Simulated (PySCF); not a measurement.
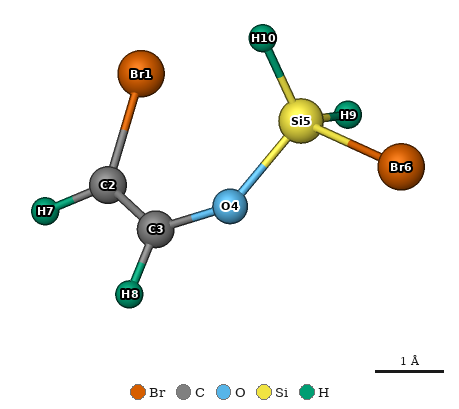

C2H4Br2OSi, before the relaxation. The picture is a ball-and-stick view, seen at a tilt.

The start comes from GFN2-xTB. Its atoms were then displaced at random by about 0.01 Å.

Level of theory: PBE0-D3(BJ)/def2-SVP geometry optimisation, gas phase (PySCF).

```xyz
10

Br    1.3157    1.8350    0.6155
C     1.7767    0.2411   -0.2402
C     0.9109   -0.7305   -0.5348
O    -0.3410   -0.7755   -0.2981
Si   -1.4921    0.1892    0.3716
Br   -3.2504   -1.0954    0.1205
H     2.8377    0.1732   -0.4752
H     1.3155   -1.6182   -1.0215
H    -1.2931    0.3675    1.8278
H    -1.7296    1.3926   -0.3868
```

**Where does the relaxation end?**

The largest move after the best rigid fit is that of Br6, 0.13 Å. Largest moves by element: Br 0.13 Å, C 0.06 Å, Si 0.06 Å, H 0.05 Å, O 0.03 Å. Some distances before and after: Br1–Si5 3.264 → 3.335 Å, C3–O4 1.275 → 1.332 Å, Si5–H10 1.442 → 1.481 Å, O4–Si5 1.645 → 1.677 Å. Among the angles between lasting bonds that change: O4–Si5–Br6 99.8° → 103.6°. The energy falls by 0.161 eV in 9 geometry steps.

Final geometry:

```xyz
10

Br    1.3238    1.8508    0.6105
C     1.8240    0.2570   -0.2468
C     0.9703   -0.7319   -0.5309
O    -0.3380   -0.8053   -0.2901
Si   -1.5378    0.1541    0.3826
Br   -3.3744   -1.0624    0.1374
H     2.8799    0.1845   -0.5037
H     1.3614   -1.6257   -1.0300
H    -1.3244    0.3528    1.8353
H    -1.7345    1.4051   -0.3854
```

The end point in the same view:

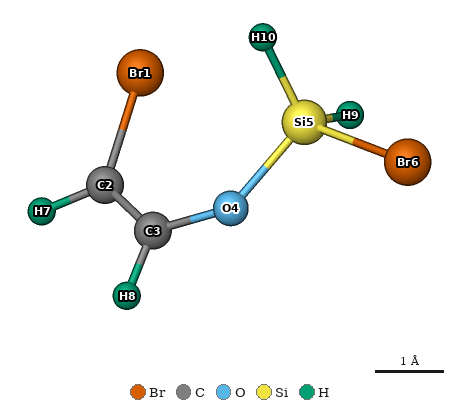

Run time: the PBE0-D3(BJ)/def2-SVP geometry optimisation behind this (10 atoms in its input) took 1.9 min of wall time on one thread of Arm Neoverse V2, with a peak memory of 0.6 GiB. The host was shared, so the time is rough.
